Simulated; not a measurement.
## Nudged elastic band of CH₅NOSSi (part 2 of 2)

The same run, continued: CH₅NOSSi; RKS PBE0/6-31G. The run did not end well. One setting was made poor on purpose. It belongs to a series of runs on one base structure; here: band between the two ends.

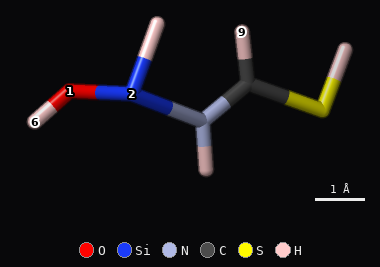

The structure as given in the input (stick view, seen at a tilt; atoms are numbered from 1 in the order of the input).

**The last band as extended XYZ, continued**
```
10
Properties=species:S:1:pos:R:3:forces:R:3 image=2 energy=-23351.15311
O    -1.1872   -0.2067    2.3187   -0.1047   0.1955  -0.0041
Si    0.3416   -0.6583    1.5913    0.0205  -0.1785   0.0088
N    -0.1074   -0.8812   -0.4019   -0.1421   0.2969   0.4693
C     0.0309    0.2281   -1.0475    0.3737  -0.1661  -0.3644
S     0.9633    0.4081   -2.6027   -0.1695  -0.0734   0.1129
H    -1.7502   -0.8576    2.7571   -0.0044  -0.1477   0.0240
H     0.8091    0.7873    1.2725   -0.0186   0.0511   0.0707
H     0.1915   -1.7600   -0.7949    0.0926  -0.2890  -0.2591
H    -0.3653    1.1318   -0.6132    0.0088   0.2084   0.0209
H     1.1568    1.7574   -2.4764   -0.0563   0.1028  -0.0791
10
Properties=species:S:1:pos:R:3:forces:R:3 image=3 energy=-23350.89256
O    -1.1618   -0.2107    2.3003    0.0191   0.2672  -0.0794
Si    0.3665   -0.5636    1.5189   -0.2271  -0.0409   0.0872
N    -0.1309   -0.9274   -0.4107    0.1069  -0.3171  -0.2517
C    -0.0663    0.2074   -1.0386   -0.3489   0.3300  -0.1703
S     0.8964    0.5064   -2.5840   -0.0567   0.0553   0.4097
H    -1.7697   -0.8041    2.7665    0.3581  -0.0708  -0.1673
H     0.7434    0.8712    0.9715   -0.0850  -0.0192   0.5487
H     0.2883   -1.7475   -0.8469   -0.0578  -0.0127   0.1112
H    -0.6561    1.0434   -0.6522    0.3802  -0.1660  -0.2462
H     1.5734    1.5737   -2.0219   -0.0889  -0.0257  -0.2419
10
Properties=species:S:1:pos:R:3:forces:R:3 image=4 energy=-23351.12525
O    -1.1932   -0.2909    2.3588    0.8919   1.1291  -0.7608
Si    0.3474   -0.6705    1.6121   -0.2439   0.1292   0.1447
N    -0.0706   -0.8531   -0.3787   -0.0075   0.0046   0.1399
C     0.0912    0.2479   -1.0354    0.2523  -0.1992  -0.6446
S     0.9425    0.3790   -2.6654   -0.2374   0.1996   0.4936
H    -1.8197   -0.8444    2.7882   -0.6816  -1.0783   0.5711
H     0.7352    0.8207    1.2892   -0.0068  -0.2028   0.1979
H     0.1499   -1.7588   -0.7909   -0.0033   0.1844  -0.0547
H    -0.2549    1.1770   -0.6013    0.1297   0.0473   0.0080
H     1.1552    1.7421   -2.5735   -0.0934  -0.2140  -0.0950
10
Properties=species:S:1:pos:R:3:forces:R:3 image=5 energy=-23351.10826
O    -1.1065   -0.8567    2.4198   -0.1907  -0.5287   0.2909
Si    0.4200   -0.6858    1.6688   -0.0498   0.2358  -0.0243
N     0.0042   -0.7542   -0.3272    0.0085   0.0071   0.0716
C     0.2137    0.3039   -1.0354    0.1469  -0.1011  -0.2347
S     0.8877    0.3013   -2.7339   -0.1553   0.2112   0.2375
H    -1.9526   -0.5114    2.7143    0.2698   0.2985  -0.2800
H     0.5869    0.8897    1.4783   -0.0673  -0.0783   0.0359
H     0.0633   -1.6844   -0.7452   -0.0037   0.2042  -0.0181
H     0.0823    1.2720   -0.5591    0.0634  -0.0339  -0.0783
H     0.8843    1.6748   -2.8774   -0.0219  -0.2149  -0.0005
10
Properties=species:S:1:pos:R:3:forces:R:3 image=6 energy=-23351.32191
O    -1.1274   -1.0923    2.3180   -0.0037  -0.0002  -0.0001
Si    0.4980   -0.6620    1.7936    0.0052  -0.0021   0.0024
N     0.1153   -0.6326   -0.2010   -0.0020   0.0070  -0.0017
C     0.3624    0.3502   -0.9902   -0.0001  -0.0145  -0.0050
S     0.5561    0.2054   -2.7805   -0.0013   0.0021   0.0036
H    -1.8687   -0.4672    2.2942    0.0005  -0.0001   0.0001
H     0.4207    0.9187    1.7356   -0.0006   0.0030   0.0013
H    -0.0744   -1.5536   -0.5964    0.0013  -0.0002  -0.0017
H     0.5217    1.3317   -0.5533    0.0003   0.0045   0.0009
H     0.6794    1.5507   -3.0170    0.0005   0.0005   0.0003
```

This output came from the following input.

**Input file**
```yaml
crystal:
  periodic: [false, false, false]
  atoms:
    - { symbol: O, position_ang: [-1.388432, -0.463045, 2.18509] }
    - { symbol: Si, position_ang: [0.338236, -0.580655, 1.77583] }
    - { symbol: "N", position_ang: [0.098069, -0.631686, -0.228659] }
    - { symbol: C, position_ang: [0.378548, 0.350098, -1.006779] }
    - { symbol: S, position_ang: [0.603395, 0.209553, -2.792968] }
    - { symbol: H, position_ang: [-1.758225, -1.213552, 2.675995] }
    - { symbol: H, position_ang: [0.621579, 0.943386, 1.606503] }
    - { symbol: H, position_ang: [-0.1045, -1.544994, -0.632447] }
    - { symbol: H, position_ang: [0.542733, 1.326155, -0.559609] }
    - { symbol: H, position_ang: [0.751696, 1.553741, -3.019955] }
basis:
  gaussian: { orbitals: "6-31G" }
hamiltonian:
  xc: pbe0
neb:
  order_check: false
  images: 5
  f_tol: 0.05
  max_iterations: 6
  final_atoms:
    - { symbol: O, position_ang: [-1.12744881, -1.09232682, 2.31803277] }
    - { symbol: Si, position_ang: [0.49802539, -0.66197136, 1.79364109] }
    - { symbol: "N", position_ang: [0.11528854, -0.63259176, -0.20103689] }
    - { symbol: C, position_ang: [0.36238176, 0.35015003, -0.99022063] }
    - { symbol: S, position_ang: [0.55609425, 0.2054486, -2.78052184] }
    - { symbol: H, position_ang: [-1.86868045, -0.46720978, 2.29421515] }
    - { symbol: H, position_ang: [0.42071558, 0.91871663, 1.73559365] }
    - { symbol: H, position_ang: [-0.07437523, -1.55359664, -0.59636661] }
    - { symbol: H, position_ang: [0.5217013, 1.33169018, -0.55329099] }
    - { symbol: H, position_ang: [0.67939667, 1.55069192, -3.0170447] }
  initial_path:
    images:
      - { positions_ang: [[-1.388432, -0.463045, 2.18509], [0.338236, -0.580655, 1.77583], [0.098069, -0.631686, -0.228659], [0.378548, 0.350098, -1.006779], [0.603395, 0.209553, -2.792968], [-1.758225, -1.213552, 2.675995], [0.621579, 0.943386, 1.606503], [-0.1045, -1.544994, -0.632447], [0.542733, 1.326155, -0.559609], [0.751696, 1.553741, -3.019955]] }
      - { positions_ang: [[-1.27697102, -0.29535962, 2.09250234], [0.30495575, -0.50472349, 1.52084301], [-0.04709513, -0.77199763, -0.26726024], [0.12351216, 0.24679733, -1.06626417], [0.74125523, 0.29854872, -2.55035058], [-1.6055336, -1.02163529, 2.64500447], [0.84554884, 0.86676161, 1.40456079], [0.06370133, -1.59690299, -0.6650176], [-0.0144633, 1.17307461, -0.6689328], [0.94818873, 1.55443775, -2.44208422]] }
      - { positions_ang: [[-1.16551003, -0.12767423, 1.99991468], [0.27167549, -0.42879197, 1.26585603], [-0.19225926, -0.91230927, -0.30586147], [-0.13152368, 0.14349666, -1.12574934], [0.87911546, 0.38754445, -2.30773316], [-1.45284219, -0.82971858, 2.61401393], [1.06951868, 0.79013722, 1.20261859], [0.23190266, -1.64881198, -0.69758821], [-0.57165961, 1.01999422, -0.7782566], [1.14468147, 1.55513449, -1.86421345]] }
      - { positions_ang: [[-1.05404905, 0.04001115, 1.90732702], [0.23839524, -0.35286046, 1.01086904], [-0.3374234, -1.0526209, -0.34446271], [-0.38655952, 0.04019598, -1.18523452], [1.0169757, 0.47654017, -2.06511574], [-1.30015079, -0.63780187, 2.5830234], [1.29348853, 0.71351283, 1.00067638], [0.40010399, -1.70072097, -0.73015881], [-1.12885591, 0.86691383, -0.8875804], [1.3411742, 1.55583124, -1.28634267]] }
      - { positions_ang: [[-1.07851563, -0.33743484, 2.04422894], [0.32493862, -0.45589743, 1.27179306], [-0.18651942, -0.91261119, -0.2966541], [-0.13691242, 0.143514, -1.12022989], [0.86334855, 0.38617632, -2.30358444], [-1.48966067, -0.58093784, 2.48675399], [1.00256421, 0.7819141, 1.2456488], [0.24194425, -1.65167953, -0.68556141], [-0.57867017, 1.02183928, -0.7761506], [1.12058169, 1.55411813, -1.86324335]] }
      - { positions_ang: [[-1.10298222, -0.71488083, 2.18113086], [0.411482, -0.55893439, 1.53271707], [-0.03561544, -0.77260147, -0.2488455], [0.11273467, 0.24683202, -1.05522526], [0.7097214, 0.29581246, -2.54205314], [-1.67917056, -0.52407381, 2.39048457], [0.71163989, 0.85031536, 1.49062122], [0.08378451, -1.60263808, -0.64096401], [-0.02848444, 1.17676473, -0.66472079], [0.89998918, 1.55240502, -2.44014402]] }
      - { positions_ang: [[-1.12744881, -1.09232682, 2.31803277], [0.49802539, -0.66197136, 1.79364109], [0.11528854, -0.63259176, -0.20103689], [0.36238176, 0.35015003, -0.99022063], [0.55609425, 0.2054486, -2.78052184], [-1.86868045, -0.46720978, 2.29421515], [0.42071558, 0.91871663, 1.73559365], [-0.07437523, -1.55359664, -0.59636661], [0.5217013, 1.33169018, -0.55329099], [0.67939667, 1.55069192, -3.0170447]] }
```

Launch command:
```bash
dft run input.yaml --threads 1 --pin off --max-ram 2048MiB --backend cpu --events-out ev --progress --plain --runs-dir out
```

**What the run reported**

- outcome: not converged
- highest image above the start (band not converged): 0.475 eV
- highest image above the end: 0.429 eV
- hardware: 1 thread of Intel Xeon @ 2.70GHz, 189 GiB of memory available, shared host
- wall time: 2.7 min
- peak memory: 0.16 GiB

**Diagnosis**

The run did not converge: “NEB band did not converge after 6 iterations: max|band force component| = 1.13e0 eV/Å (threshold 5.0e-2); raise `neb.max_iterations` in a new run, which can start from the last band evaluated (`neb.initial_path`, with `crystal.atoms` and `neb.final_atoms` set to its first and last images), add images, or start from endpoints closer to local minima …” Its last values aren't those of a finished run. A deliberately poor setting: few iterations.
